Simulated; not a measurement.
# Glassy 68P₂O₅-32BaO (mol %): density of states

Glassy 68P₂O₅-32BaO (mol %). The cell has 151 atoms. It was melted and quenched with a classical force field, then relaxed with the functional used here. An RPBE calculation by the program (a plane-wave cutoff of 420 eV and the Γ point alone). The curves show what each element contributes.

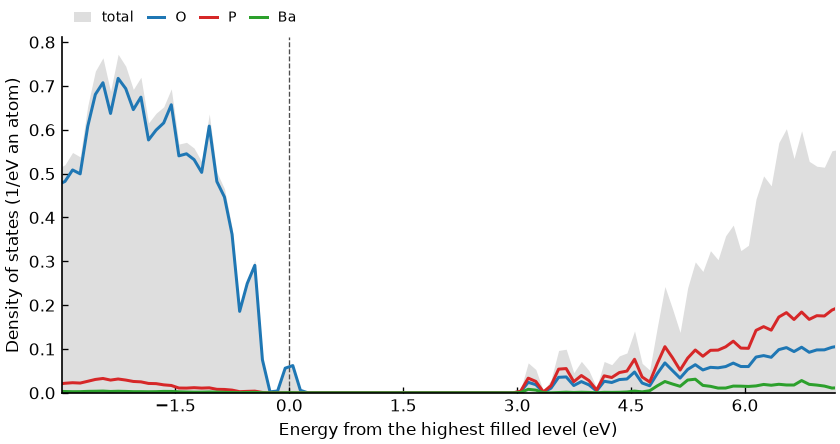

The gap between the highest filled and the lowest empty level is 3.2 eV. Only the Γ point was run; other k-points may narrow this a little. The uppermost 1.5 eV of filled states are almost all O p. The coloured curves come from projections on atomic orbitals, which miss part of the empty states. RPBE as a rule gives too small a gap. Another cell of the same composition would give somewhat different levels, above all at the edges of the gap, where single levels can stand apart from the rest.

Cost of the run (SCF and DOS, RPBE, Ba9P38O104, 151 atoms, k-mesh 1×1×1, cutoff 420 eV): 96 s of wall time on 4 threads of AMD EPYC 7R43 (Zen 3), shared host.
